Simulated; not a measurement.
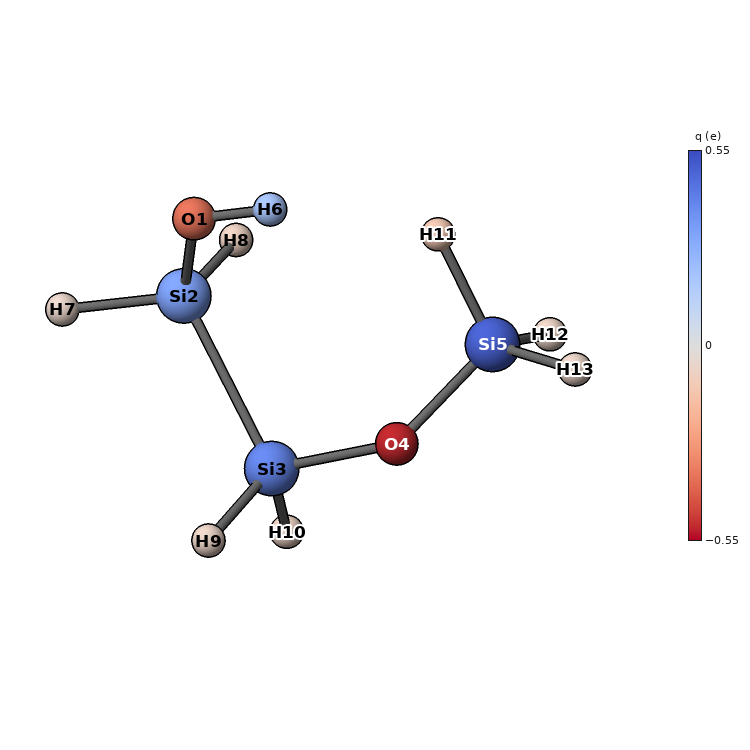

Atoms are coloured by their Mulliken charges. The computed structure is the end point of a PBE-D4/def2-SVP optimisation. No frequency run is at hand to confirm it as a minimum. Method: RKS PBE-D4/def2-SVP.

> Which atom carries the highest charge (most positive or least negative)?

Si5 (0.49 e).

> And the lowest?

O4 (−0.51 e).

List the Mulliken charges.

```
atom  value (e)
  O1      −0.36
 Si2       0.31
 Si3       0.39
  O4      −0.51
 Si5       0.49
  H6       0.19
  H7      −0.06
  H8      −0.07
  H9      −0.06
 H10      −0.07
 H11      −0.12
 H12      −0.07
 H13      −0.06
```

Mulliken values depend strongly on the basis set and can even reverse the polarity of a bond.

Run time: the run behind this (13 atoms in its input) needed 19 s of wall time on 4 threads of Arm Neoverse V1. The host was shared, and the program was a development build.
